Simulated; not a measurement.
# Relaxation around Ti on the B site in BAs

Ti on the B site in BAs, a crystal with space group F4̄3m: charge state +1, in a supercell of 54 atoms. The atoms were relaxed with r²SCAN.

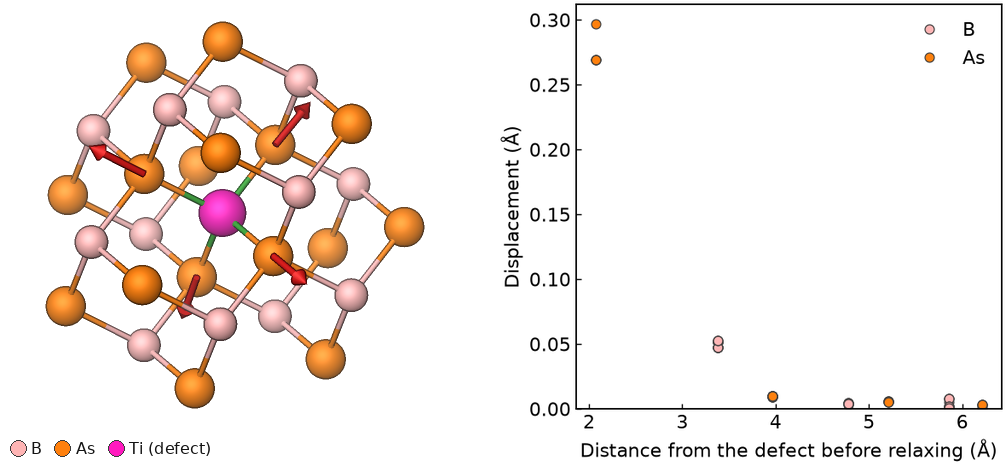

Left: the surroundings of the defect before relaxing, with arrows 5 times as long as the displacements. Right: how far each other atom moves.

The nearest neighbours of the Ti atom are four As. Their distance from it grows from 2.07 to 2.35 Å on average. The largest displacement of another atom is 0.30 Å; beyond 5.1 Å, half the shortest distance between a defect and its periodic image, no atom moves by more than 0.01 Å.

Run time: 4.1 min on 8 threads of Arm Neoverse V1, shared host (relaxation of atoms, r2SCAN, TiB26As27, 54 atoms, charge +1, k-mesh 2×2×2, cutoff 500 eV).
